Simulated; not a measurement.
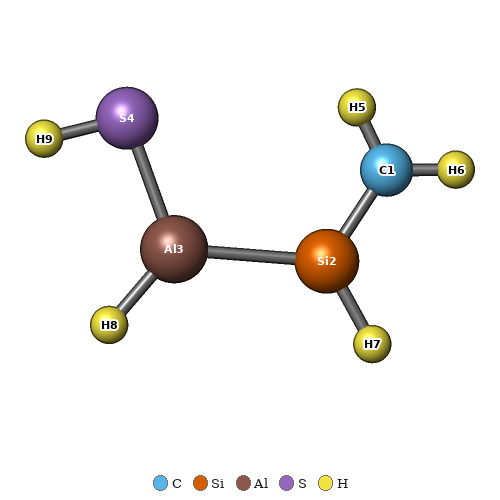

The system is CH₅AlSSi, SMILES C=[SiH][AlH][SH]; the picture shows the reference structure. 
- The first coordinate is: dihedral C1–Si2–Al3–S4; the second: dihedral Si2–Al3–S4–H9.
- Nothing is relaxed (all other coordinates rigid).
- The grid has 10 × 10 points; 93 points were computed and 7 follow by symmetry.
- Energies are in kcal/mol, from the lowest grid point.
- Computed with RKS BHLYP-D4/def2-SVP.

Its coordinates:

| atom | x (Å) | y (Å) | z (Å) |
| --- | --- | --- | --- |
| C | -0.4557 | 1.2330 | -1.5901 |
| Si | 0.8935 | 0.5555 | -0.7782 |
| Al | 0.5153 | -0.8742 | 1.1185 |
| S | -1.5909 | -1.1648 | 1.6077 |
| H | -1.4722 | 1.0284 | -1.2642 |
| H | -0.3773 | 1.8884 | -2.4536 |
| H | 2.2449 | 0.8843 | -1.2856 |
| H | 1.6174 | -1.5786 | 1.9873 |
| H | -1.3750 | -1.9719 | 2.6582 |

Range: dihedral C1–Si2–Al3–S4 from −180 to 144°; dihedral Si2–Al3–S4–H9 from −180 to 144°.

What landscape does the calculation give?

Answer. The lowest grid point is at dihedral C1–Si2–Al3–S4 = 0°, dihedral Si2–Al3–S4–H9 = −180°. Some other grid points that lie below all their computed neighbours, which need not make them true minima: dihedral C1–Si2–Al3–S4 = −180°, dihedral Si2–Al3–S4–H9 = −180° (0.023 kcal/mol higher); dihedral C1–Si2–Al3–S4 = 0°, dihedral Si2–Al3–S4–H9 = 0° (0.032 kcal/mol higher); dihedral C1–Si2–Al3–S4 = −180°, dihedral Si2–Al3–S4–H9 = 0° (0.38 kcal/mol higher). The highest grid point, dihedral C1–Si2–Al3–S4 = −72°, dihedral Si2–Al3–S4–H9 = −108°, lies 10.0 kcal/mol above the lowest.

```
dihedral Si2–Al3–S4–H9 ↓, dihedral C1–Si2–Al3–S4 →  −180  −144  −108   −72  −36    0   36    72  108  144
                                               144   2.4   3.4   4.9   4.6  2.6  2.1  3.7   5.2  4.9  3.2
                                               108   6.5   7.6   9.5   9.5  7.1  5.7  7.8  10.0  9.7  7.6
                                                72   6.7   7.7   9.5   9.7  7.7  5.9  7.2   9.7  9.8  7.9
                                                36   2.7   3.6   5.1   4.9  3.5  2.1  2.7   5.0  5.3  3.7
                                                 0   0.4   1.3   2.7   2.3  0.5  0.0  0.5   2.3  2.7  1.3
                                               −36   2.7   3.7   5.3   5.0  2.7  2.1  3.5   4.9  5.1  3.6
                                               −72   6.7   7.9   9.8   9.7  7.2  5.9  7.7   9.7  9.5  7.7
                                              −108   6.5   7.6   9.7  10.0  7.8  5.7  7.1   9.5  9.5  7.6
                                              −144   2.4   3.2   4.9   5.2  3.7  2.1  2.6   4.6  4.9  3.4
                                              −180   0.0   0.9   2.3   2.2  0.7  0.0  0.7   2.2  2.3  0.9
```

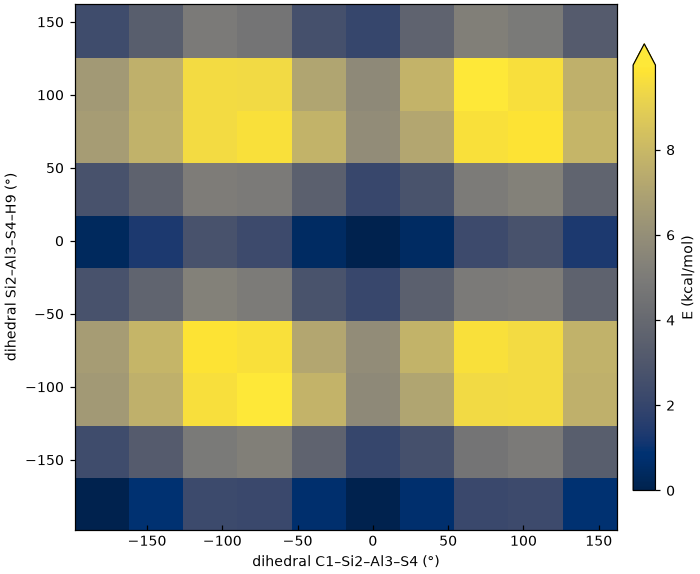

In the figure: one coloured cell a grid point, one colour for all values above the top of the scale.

Each point was launched as `dft run input.yaml --threads 1 --pin off --max-ram 2560MiB --backend cpu --events-out ev --progress --plain --runs-dir out`. Time for the 93 points that were run: 9.6 min on 1 thread of Arm Neoverse V2, on a shared host.
